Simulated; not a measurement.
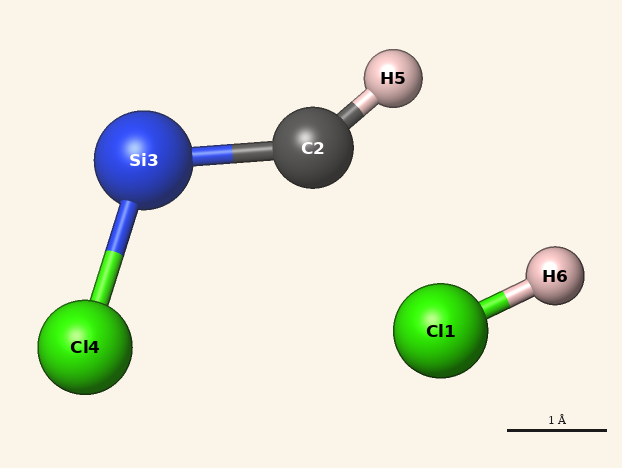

Atoms carry their numbers in the input. The geometry was computed by an optimisation with PBE-D4/def2-SVP. No frequency run is at hand to confirm it as a minimum.

### Describe the coordination of atom 2.

C2 has 2 neighbours (Si3 at 1.72, H5 at 1.10 Å); the arrangement is bent.

### How are the neighbours of atom 3 arranged?

Si3 has 2 neighbours (C2 at 1.72, Cl4 at 2.11 Å); the arrangement is bent.

The calculation behind this (6 atoms in its input) took 28 s of wall time on 2 threads of Intel Xeon Platinum 8259CL. The host was shared with other jobs. The program was a development build.
